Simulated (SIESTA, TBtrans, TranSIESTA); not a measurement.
## Al(111) with the stacking steps -: electron transport, first of a series

Aim: the trend of the conductance over a series that starts from Al(111) with the stacking steps -. The current runs along the third cell vector; the first and last atoms are layers of the leads.

Method: PBE, numerical atomic orbitals (DZP), PseudoDojo norm-conserving files converted to PSML; Green functions with half-infinite leads, in the first sound run; inputs show where later runs differ, in SIESTA 5.4.2, TranSIESTA 5.4.2 and TBtrans 5.4.2.

**1. The structure**

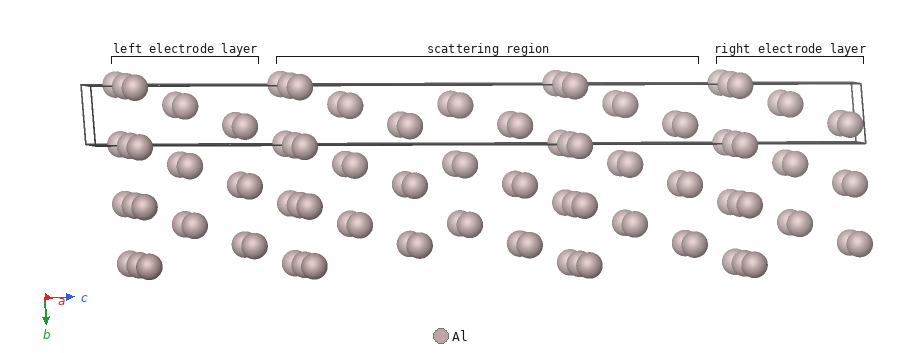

The cell as given, from the side, with the c axis across the page (aluminium light grey). 2×3×1 cells are drawn. Some periodic images of atoms are drawn too.

The cell holds 14 atoms: 14 Al. Cell: a = 2.857 Å, b = 2.857 Å, c = 32.655 Å, α = 90.0°, β = 90.0°, γ = 60.0°. Regions: left electrode layer, 3 atoms (3 Al); scattering region, 8 atoms (8 Al); right electrode layer, 3 atoms (3 Al). The structure's axis is c.

Structure file:

```xyz
14
Lattice="2.8567 0.0000 0.0000 1.4284 2.4740 0.0000 0.0000 0.0000 32.6549" Properties=species:S:1:pos:R:3 pbc="T T T"
Al    0.0000    0.0000    1.1662
Al    1.4284    0.8247    3.4987
Al    2.8567    1.6493    5.8312
Al    0.0000    0.0000    8.1637
Al    1.4284    0.8247   10.4962
Al    2.8567    1.6493   12.8287
Al    1.4284    0.8247   15.1612
Al    2.8567    1.6493   17.4937
Al    0.0000    0.0000   19.8262
Al    1.4284    0.8247   22.1587
Al    2.8567    1.6493   24.4912
Al    0.0000    0.0000   26.8237
Al    1.4284    0.8247   29.1562
Al    2.8567    1.6493   31.4887
```

**2. Bulk run of the lead**

The half-infinite leads enter through self-energies, which come from the Hamiltonian of one bulk principal layer. This run also gives the lead's Fermi level, to which the junction is matched.

Input file ELEC.fdf:

```
SystemLabel ELEC
NumberOfAtoms 3
NumberOfSpecies 1
%block ChemicalSpeciesLabel
  1 13 Al
%endblock ChemicalSpeciesLabel
LatticeConstant 1.0 Ang
%block LatticeVectors
  2.856711 0.000000 0.000000
  1.428356 2.473985 0.000000
  0.000000 0.000000 6.997485
%endblock LatticeVectors
AtomicCoordinatesFormat Ang
%block AtomicCoordinatesAndAtomicSpecies
  0.000000 0.000000 1.166248 1
  1.428356 0.824662 3.498743 1
  2.856711 1.649323 5.831238 1
%endblock AtomicCoordinatesAndAtomicSpecies
XC.Functional GGA
XC.Authors PBE
PAO.BasisSize DZP
PAO.EnergyShift 0.01 Ry
PAO.SplitNorm 0.15
Mesh.Cutoff 250 Ry
ElectronicTemperature 300 K
Spin non-polarized
MaxSCFIterations 200
SCF.MustConverge true
SCF.DM.Tolerance 0.0001
SCF.H.Tolerance 0.001 eV
SCF.Mixer.Method Pulay
SCF.Mixer.Weight 0.05
SCF.Mixer.History 10
WriteMullikenPop 1
%block kgrid.MonkhorstPack
  10 0 0 0.0
  0 10 0 0.0
  0 0 14 0.0
%endblock kgrid.MonkhorstPack
Diag.ParallelOverK true
TS.HS.Save true
TS.DE.Save true
```

Command:

```
$ OMP_NUM_THREADS=1 mpirun -n 4 siesta ELEC.fdf > s0.lead.out
```

The log of the run:

```text
[set-up: chosen lines alone; mixer, timer, moment and ruler lines and repeats of a warning are left out throughout]
                           *  WELCOME TO SIESTA  *
reinit: Reading from file ELEC.fdf
reinit: System Label: ELEC
%block PAO.Basis                 # Define Basis set
# WARNING: This information might be incomplete!
Al                    2                    # Species label, number of l-shells
 n=3   0   2                         # n, l, Nzeta
   6.130      4.449
   1.000      1.000
 n=3   1   2 P   1                   # n, l, Nzeta, Polarization, NzetaPol
   7.969      5.883
   1.000      1.000
%endblock PAO.Basis
siesta: System type = bulk
initatomlists: Number of atoms, orbitals, and projectors:      3    39    54
redata: Spin configuration                          = none
redata: Mesh Cutoff                                 =   250.0000 Ry
redata: Max. number of SCF Iter                     =      200
Total number of electrons:     9.000000
siesta: k-grid: Number of k-points = 760
Attempting to read DM from file... Failed...
InitMesh: MESH = 24 x 24 x 72 = 41472
InitMesh: Mesh cutoff (required, used) =   250.000   260.094 Ry
[...]
iscf     Eharris(eV)        E_KS(eV)     FreeEng(eV)     dDmax    Ef(eV) dHmax(eV)
   scf:    1     -180.318969     -188.918706     -188.922115  1.649283 -4.521810  0.068800
   scf:    2     -188.919394     -188.919050     -188.922473  0.001821 -4.523601  0.065170
   scf:    3     -188.924782     -188.921995     -188.925636  0.031038 -4.556494  0.000703
   scf:    4     -188.922000     -188.921998     -188.925637  0.000237 -4.556341  0.000386
   scf:    5     -188.921997     -188.921998     -188.925637  0.000096 -4.556572  0.000046
SCF Convergence by DM+H criterion
max |DM_out - DM_in|         :     0.0000958311
max |H_out - H_in|      (eV) :     0.0000460933
SCF cycle converged after 5 iterations
[...]
siesta: E_KS(eV) =             -188.9220
[...]
Max    0.000001    constrained
[...]
siesta: Final energy (eV):
siesta:  Band Struct. =     -82.033677
siesta:       Kinetic =      69.323179
siesta:       Hartree =       0.282152
siesta:         Edftu =       0.000000
siesta:       Eso     =       0.000000
siesta:    Ext. field =       0.000000
siesta:         Exch. =     -75.419854
siesta:         Corr. =     -12.986042
siesta:     Bulk bias =       0.000000
siesta:   Exch.-corr. =     -88.405896
siesta:  Ion-electron =     -63.379743
siesta:       Ion-ion =    -106.741689
siesta:       Ekinion =       0.000000
siesta: D3 dispersion =       0.000000
siesta:         Total =    -188.921998
siesta:         Fermi =      -4.556572
[...]
WARNING: BASIS_ENTHALPY and BASIS_HARRIS_ENTHALPY files are deprecated. They will be removed in future releases.
[...]
Mulliken Atomic Populations:
Atom #   charge [q] valence [e]  Species
     1     0.000000    3.000000  Al
     2    -0.000000    3.000000  Al
     3    -0.000000    3.000000  Al
--------------------
 Total    -0.000000
[...]
Job completed
Job completed
```

Run time: 10 s. Hardware: 4 MPI ranks of Arm Neoverse V1, shared host; peak memory 0.67 GiB.

Numbers from this step:

| Property | Result |
| --- | --- |
| free energy | -188.9256 eV |
| Fermi energy | -4.557 eV |
| orbitals | 39 |
| largest coupling past the next principal layer | 1.08e-7 eV |

SIESTA lists orbital radii in bohr. The longest on the lead's atoms, 7.97 bohr, is 4.22 Å, so two such orbitals overlap up to 8.43 Å; the nearest atoms of layers two apart are 9.47 Å apart. The projectors of the pseudopotentials let the Hamiltonian reach a little farther than the overlap.

The open system couples each principal layer to its neighbours alone. The stored Hamiltonian's elements past the next layer are 1.1e-7 eV at most, small enough to leave out.

**3. The junction at zero bias, 14 atoms, case reversed stacking steps 1**

This step: PBE, numerical atomic orbitals (DZP), PseudoDojo norm-conserving files converted to PSML; open system by non-equilibrium Green functions (TranSIESTA 5.4.2).

Now the junction itself. A periodic cycle gives a start, then the density is found from Green functions with open boundaries, summed on a complex contour that starts below the deepest valence shell.

Input file DEV.fdf:

```
SystemLabel DEV
NumberOfAtoms 14
NumberOfSpecies 1
%block ChemicalSpeciesLabel
  1 13 Al
%endblock ChemicalSpeciesLabel
LatticeConstant 1.0 Ang
%block LatticeVectors
  2.856711 0.000000 0.000000
  1.428356 2.473985 0.000000
  0.000000 0.000000 32.654931
%endblock LatticeVectors
AtomicCoordinatesFormat Ang
%block AtomicCoordinatesAndAtomicSpecies
  0.000000 0.000000 1.166248 1
  1.428356 0.824662 3.498743 1
  2.856711 1.649323 5.831238 1
  0.000000 0.000000 8.163733 1
  1.428356 0.824662 10.496228 1
  2.856711 1.649323 12.828723 1
  1.428356 0.824662 15.161218 1
  2.856711 1.649323 17.493713 1
  0.000000 0.000000 19.826208 1
  1.428356 0.824662 22.158703 1
  2.856711 1.649323 24.491198 1
  0.000000 0.000000 26.823694 1
  1.428356 0.824662 29.156189 1
  2.856711 1.649323 31.488684 1
%endblock AtomicCoordinatesAndAtomicSpecies
XC.Functional GGA
XC.Authors PBE
PAO.BasisSize DZP
PAO.EnergyShift 0.01 Ry
PAO.SplitNorm 0.15
Mesh.Cutoff 250 Ry
ElectronicTemperature 300 K
Spin non-polarized
MaxSCFIterations 200
SCF.MustConverge true
SCF.DM.Tolerance 0.002
SCF.H.Tolerance 0.03 eV
TS.SCF.DM.Tolerance 0.0001
TS.SCF.H.Tolerance 2.205e-04 Ry
SCF.Mixer.Method Pulay
SCF.Mixer.Weight 0.05
SCF.Mixer.History 10
WriteMullikenPop 1
%block kgrid.MonkhorstPack
  10 0 0 0.0
  0 10 0 0.0
  0 0 2 0.0
%endblock kgrid.MonkhorstPack
%block TS.Elecs
  Left
  Right
%endblock TS.Elecs
%block TS.Elec.Left
  HS ELEC.TSHS
  DM-init bulk
  chemical-potential Left
  semi-inf-direction -A3
  electrode-position 1
  bulk true
  Eta 0.0001 eV
  Out-of-core true
  tbt.Out-of-core false
%endblock TS.Elec.Left
%block TS.Elec.Right
  HS ELEC.TSHS
  DM-init bulk
  chemical-potential Right
  semi-inf-direction +A3
  electrode-position end -1
  bulk true
  Eta 0.0001 eV
  Out-of-core true
  tbt.Out-of-core false
%endblock TS.Elec.Right
%block TS.ChemPots
  Left
  Right
%endblock TS.ChemPots
%block TS.ChemPot.Left
  mu V/2
  contour.eq
    begin
      C-Left
      T-Left
    end
%endblock TS.ChemPot.Left
%block TS.Contour.C-Left
  part circle
  from -30.0 eV + V/2 to -10 kT + V/2
  points 25
  method g-legendre
%endblock TS.Contour.C-Left
%block TS.Contour.T-Left
  part tail
  from prev to inf
  points 10
  method g-fermi
%endblock TS.Contour.T-Left
%block TS.ChemPot.Right
  mu -V/2
  contour.eq
    begin
      C-Right
      T-Right
    end
%endblock TS.ChemPot.Right
%block TS.Contour.C-Right
  part circle
  from -30.0 eV - V/2 to -10 kT - V/2
  points 25
  method g-legendre
%endblock TS.Contour.C-Right
%block TS.Contour.T-Right
  part tail
  from prev to inf
  points 10
  method g-fermi
%endblock TS.Contour.T-Right
TS.Elecs.Neglect.Principal true
TS.Contours.Eq.Pole 2.5 eV
%block TS.Contours.nEq
  neq
%endblock TS.Contours.nEq
%block TS.Contour.nEq.neq
  part line
  from -|V|/2 - 5 kT to |V|/2 + 5 kT
  delta 0.02 eV
  method mid-rule
%endblock TS.Contour.nEq.neq
Diag.ParallelOverK true
SaveElectrostaticPotential true
DM.UseSaveDM true
SolutionMethod transiesta
TS.Voltage 0 eV
TS.SCF.dQ.Converge false
TS.Contours.nEq.Eta 0.005 eV
```

Command:

```
$ OMP_NUM_THREADS=1 mpirun -n 4 siesta DEV.fdf > s0.scf0.out
```

The log of the run:

```text
[set-up: chosen lines alone; mixer, timer, moment and ruler lines and repeats of a warning are left out throughout]
                           *  WELCOME TO SIESTA  *
reinit: Reading from file DEV.fdf
reinit: System Label: DEV
# WARNING: This information might be incomplete!
siesta: System type = bulk
initatomlists: Number of atoms, orbitals, and projectors:     14   182   252
redata: Spin configuration                          = none
redata: Mesh Cutoff                                 =   250.0000 Ry
redata: Max. number of SCF Iter                     =      200
Total number of electrons:    42.000000
siesta: k-grid: Number of k-points = 116
Electrode: Left has very few k-points in the semi-infinite direction, at least 20 is recommended.
ts: Voltage                                         =    0.0000 Volts
ts: Electronic temperature                          =  300.000000 K
ts: Solution method                                 =    BTD
ts:           >> Electrodes <<
ts: >> Left
ts:   Semi-infinite direction for electrode         = negative wrt. E3
ts:   Chemical shift                                =    0.000000 eV
ts:   Electronic temperature                        =  300.000000 K
ts:   Bulk H, S in electrode region                 =    T
ts: >> Right
ts:   Semi-infinite direction for electrode         = positive wrt. E3
ts:   Chemical shift                                =    0.000000 eV
ts:   Electronic temperature                        =  300.000000 K
ts:   Bulk H, S in electrode region                 =    T
ts:            >> Residual contour <<
ts:    Number of poles                              =   16
ts:          >> Equilibrium contour <<
 Left principal cell is extending out with 384 elements:
    Atom 3 connects with atom 1
    Orbital 37 connects with orbital 11
    Hamiltonian value: |H(37,6368)|@R=2 =  0.108E-06 eV
    Overlap          :  S(37,6368)|@R=2 =   0.00
 Right principal cell is extending out with 384 elements:
    Atom 1 connects with atom 3
    Orbital 11 connects with orbital 37
    Hamiltonian value: |H(11,9826)|@R=-2 =  0.108E-06 eV
    Overlap          :  S(11,9826)|@R=-2 =   0.00
Attempting to read DM, EDM from TSDE file... Failed...
Attempting to read DM from file... Failed...
transiesta: Initialization run using siesta
InitMesh: MESH = 24 x 24 x 320 = 184320
InitMesh: Mesh cutoff (required, used) =   250.000   260.094 Ry
[...]
iscf     Eharris(eV)        E_KS(eV)     FreeEng(eV)     dDmax    Ef(eV) dHmax(eV)
   scf:    1     -839.373355     -880.898657     -880.918358  1.650827 -4.562165 13.777491
   scf:    2     -799.922557     -856.902242     -856.923894  0.027954 -4.287313 86.109378
   scf:    3     -883.420570     -881.525710     -881.545710  0.020922 -4.541265  3.507333
   scf:    4     -881.575874     -881.559982     -881.579841  0.002028 -4.548930  1.734525
   scf:    5     -881.537256     -881.550146     -881.570061  0.002794 -4.568658  2.680479
   scf:    6     -881.234147     -881.489208     -881.509276  0.030769 -4.869923  5.204347
   scf:    7     -881.596628     -881.579001     -881.599136  0.002477 -4.839477  0.527752
   scf:    8     -881.358797     -881.511943     -881.532206  0.001454 -4.829117  4.483270
   scf:    9     -881.281982     -881.522223     -881.542296  0.002001 -4.863541  4.067264
   scf:   10     -881.599009     -881.575913     -881.596028  0.001477 -4.844091  1.179095
   scf:   11     -881.574626     -881.579633     -881.599779  0.000482 -4.837345  0.425112
   scf:   12     -881.579950     -881.579885     -881.600030  0.000163 -4.838122  0.413617
   scf:   13     -881.580181     -881.580426     -881.600560  0.000150 -4.840226  0.080042
   scf:   14     -881.580450     -881.580450     -881.600584  0.000044 -4.839693  0.001531
SCF Convergence by DM+H criterion
max |DM_out - DM_in|         :     0.0000444937
max |H_out - H_in|      (eV) :     0.0015306688
SCF cycle converged after 14 iterations
[...]
*  WELCOME TO TRANSIESTA  *
[...]
transiesta: Initializing bulk DM in electrodes.
[...]
transiesta: Charge distribution, target =     42.00000
Total charge                  [Q]  :     41.99538
Device                        [D]  :     23.03350
Left                          [E1] :     8.03303
Left                 / device [C1] :     0.96450
Right                         [E2] :     8.03303
Right                / device [C2] :     0.96435
Other                         [O]  :      0.96697
Excess charge                [dQ]  : -4.62463E-03
ts-q:         D        E1        C1        E2        C2         dQ
ts-q:    22.954     8.033     0.878     8.033     0.932 -0.203E+00
[...]
iscf     Eharris(eV)        E_KS(eV)     FreeEng(eV)     dDmax    Ef(eV) dHmax(eV)
ts-scf:    1    -1067.799504    -1071.044769    -1071.044769  0.046720 -4.839693  5.967238
ts-q:   232.212     8.033     1.207     8.033  -418.853 -0.210E+03
ts-scf:    2  3996744.402825  1317963.272050  1317963.272050190.986304 -4.839693**********
ts-q:    23.364     8.033     1.216     8.033     1.183  0.796E+00
ts-scf:    3    -7858.999821    -1057.111347    -1057.111347190.930330 -4.839693 65.810260
ts-q:    23.786     8.033     1.203     8.033     1.168  0.119E+01
ts-scf:    4    -1091.148240    -1075.753905    -1075.753905  0.452968 -4.839693 29.188400
ts-q:    23.159     8.033     1.049     8.033     0.984  0.225E+00
[... further lines left out ...]
ts-q:    23.023     8.033     0.976     8.033     0.971  0.244E-02
ts-scf:   16    -1074.037169    -1073.994794    -1073.994794  0.000832 -4.839693  0.067150
ts-q:    23.023     8.033     0.975     8.033     0.971  0.221E-02
ts-scf:   17    -1073.986351    -1073.990661    -1073.990661  0.000608 -4.839693  0.164373
ts-q:    23.023     8.033     0.976     8.033     0.971  0.285E-02
ts-scf:   18    -1074.008496    -1073.999527    -1073.999527  0.000317 -4.839693  0.100621
ts-q:    23.024     8.033     0.975     8.033     0.971  0.304E-02
ts-scf:   19    -1073.997770    -1073.998721    -1073.998721  0.000532 -4.839693  0.230595
ts-q:    23.024     8.033     0.975     8.033     0.971  0.259E-02
ts-scf:   20    -1073.990651    -1073.994752    -1073.994752  0.000175 -4.839693  0.186160
ts-q:    23.023     8.033     0.976     8.033     0.970  0.225E-02
ts-scf:   21    -1073.989875    -1073.992461    -1073.992461  0.000608 -4.839693  0.050093
ts-q:    23.022     8.033     0.975     8.033     0.970  0.136E-02
ts-scf:   22    -1073.970351    -1073.981520    -1073.981520  0.000341 -4.839693  0.043712
ts-q:    23.022     8.033     0.976     8.033     0.970  0.854E-03
ts-scf:   23    -1073.969296    -1073.975475    -1073.975475  0.000264 -4.839693  0.014984
ts-q:    23.022     8.033     0.976     8.033     0.970  0.116E-02
ts-scf:   24    -1073.982405    -1073.978904    -1073.978904  0.000223 -4.839693  0.011042
ts-q:    23.022     8.033     0.976     8.033     0.970  0.734E-03
ts-scf:   25    -1073.968404    -1073.973708    -1073.973708  0.000081 -4.839693  0.006855
ts-q:    23.022     8.033     0.976     8.033     0.970  0.790E-03
ts-scf:   26    -1073.975556    -1073.974626    -1073.974626  0.000051 -4.839693  0.006410
ts-q:    23.022     8.033     0.976     8.033     0.970  0.719E-03
ts-scf:   27    -1073.973213    -1073.973928    -1073.973928  0.000032 -4.839693  0.002104
SCF Convergence by DM+H criterion
max |DM_out - DM_in|         :     0.0000317278
max |H_out - H_in|      (eV) :     0.0021038058
     Q(TS) - Q(dev)          :     0.0007188215
SCF cycle converged after 27 iterations
[...]
siesta: E_KS(eV) =             -881.5572
[...]
Max    0.240028    constrained
[...]
Max    0.055981    constrained
[...]
transiesta: Charge distribution, target =     42.00000
Total charge                  [Q]  :     42.00072
Device                        [D]  :     23.02157
Left                          [E1] :     8.03303
Left                 / device [C1] :     0.97568
Right                         [E2] :     8.03303
Right                / device [C2] :     0.97043
Other                         [O]  :      0.96697
Excess charge                [dQ]  :  7.18822E-04
[...]
siesta: Final energy (eV):
siesta:  Band Struct. =    -393.072205
siesta:       Kinetic =     323.525194
siesta:       Hartree =      -9.018521
siesta:         Edftu =       0.000000
siesta:       Eso     =       0.000000
siesta:    Ext. field =       0.000000
siesta:         Exch. =    -351.975868
siesta:         Corr. =     -60.604639
siesta:     Bulk bias =       0.000000
siesta:   Exch.-corr. =    -412.580506
siesta:  Ion-electron =    -285.361790
siesta:       Ion-ion =    -498.121566
siesta:       Ekinion =       0.000000
siesta: D3 dispersion =       0.000000
siesta:         Total =    -881.557189
ts:         E-dN  =       0.000000
ts:     Band Stru =    -234.350247
ts:       Kinetic =     190.650483
ts:      Ion-elec =    -344.903818
ts:         Total =   -1073.973928
siesta:         Fermi =      -4.839693
siesta: Atomic forces (eV/Ang):
siesta:      1   -0.000000    0.000000   -0.001169
siesta:      2   -0.000001   -0.000000   -0.003913
siesta:      3    0.000000   -0.000001   -0.240028
siesta:      4    0.000000    0.000001    0.055981
siesta:      5   -0.000001   -0.000000   -0.007675
siesta:      6    0.000002    0.000002   -0.053563
siesta:      7   -0.000002   -0.000002    0.050960
siesta:      8    0.000001    0.000001    0.006287
siesta:      9    0.000000   -0.000000   -0.032273
siesta:     10   -0.000001   -0.000001    0.006943
siesta:     11    0.000000    0.000001   -0.010727
siesta:     12    0.000000   -0.000001    0.224372
siesta:     13   -0.000001   -0.000000    0.004210
siesta:     14    0.000000    0.000001    0.000702
siesta: ----------------------------------------
siesta:    Tot   -0.000000   -0.000000    0.000108
[...]
WARNING: BASIS_ENTHALPY and BASIS_HARRIS_ENTHALPY files are deprecated. They will be removed in future releases.
[...]
Mulliken Atomic Populations:
Atom #   charge [q] valence [e]  Species
     1     0.000006    2.999994  Al
     2    -0.000027    3.000027  Al
     3    -0.004336    3.004336  Al
     4     0.012891    2.987109  Al
     5     0.012886    2.987114  Al
     6    -0.021648    3.021648  Al
     7    -0.021561    3.021561  Al
     8     0.012609    2.987391  Al
     9     0.010111    2.989889  Al
    10    -0.000921    3.000921  Al
    11     0.001002    2.998998  Al
    12    -0.001801    3.001801  Al
    13     0.000069    2.999931  Al
    14     0.000002    2.999998  Al
--------------------
 Total    -0.000719
[...]
Job completed
Job completed
```

Run time: 2.5 min. Hardware: 4 MPI ranks; peak memory 1 GiB.

This step gave:

```
orbitals                         : 182
excess charge of the open region : 7.19e-4 e
```

The open region is not held to a fixed charge; it ends 7.2e-4 electron over neutrality, which is small.

(Continued in part 2 of 4.)

[Logs are printed without paths, hosts, clocks, repeated set-up lines and the standing remarks that a program may print on its own settings, such as how far it seeks lower states.]

[Hosts, paths, dates, database ids (printed as entryN), source tags and the programs' standing remarks are cut or masked in the printed files.]

[The hand estimate by Mott's formula is printed only where it lies within 25 % of the full integral.]
